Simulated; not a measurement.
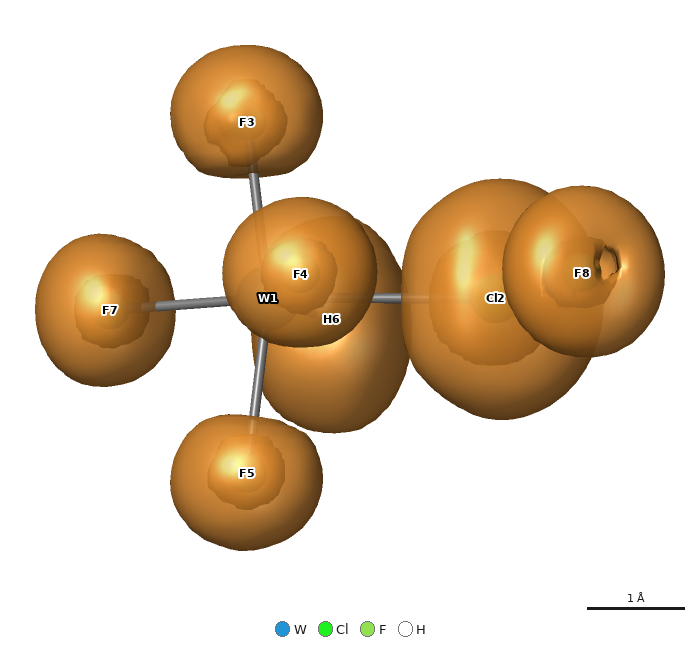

ClF$_{4}$HW···F (doublet). Isosurface of the ELF at 0.75 (orange), seen at a tilt. Only the valence region is drawn (cores and ρ < 0.01 e/Å³ removed).

Core potentials replace the inner electrons of W.

Theory: UKS PBE/def2-SVP.

```json
{"atom": "W", "x (Å)": "0.0000", "y (Å)": "0.0704", "z (Å)": "0.0658"}
{"atom": "Cl", "x (Å)": "0.0000", "y (Å)": "-0.8362", "z (Å)": "2.2404"}
{"atom": "F", "x (Å)": "1.8404", "y (Å)": "0.1936", "z (Å)": "-0.1187"}
{"atom": "F", "x (Å)": "0.0000", "y (Å)": "1.6552", "z (Å)": "1.0768"}
{"atom": "F", "x (Å)": "-1.8404", "y (Å)": "0.1936", "z (Å)": "-0.1187"}
{"atom": "H", "x (Å)": "0.0000", "y (Å)": "-1.6461", "z (Å)": "0.0589"}
{"atom": "F", "x (Å)": "0.0000", "y (Å)": "-0.1409", "z (Å)": "-1.7902"}
{"atom": "F", "x (Å)": "0.0000", "y (Å)": "0.6403", "z (Å)": "3.8157"}
```

Where are the electrons localised?

Answer. The surface consists of one region around a hydrogen nucleus, one region wrapped around Cl (its valence shell) and five regions wrapped around F (the valence shell of each).

Values along some short contacts:
Cl2···F8 (2.16 Å): the ELF dips to about 0.15 between them. W–F (1.85 Å): the ELF peaks at about 0.80 in the valence shell of F, 0.5 Å from its nucleus, and drops to about 0.25 between the two atoms.

Run time: a run of the PBE/def2-SVP relaxation behind this (8 atoms in its input) took 70 s of wall time on 4 threads of Arm Neoverse V1, with a peak memory of 0.36 GiB. Launch command: `dft run input.yaml --threads 4 --pin off --max-ram 5120MiB --backend cpu --events-out ev --progress --plain --runs-dir out`. The host was shared, so the time is rough. The program was a development build.
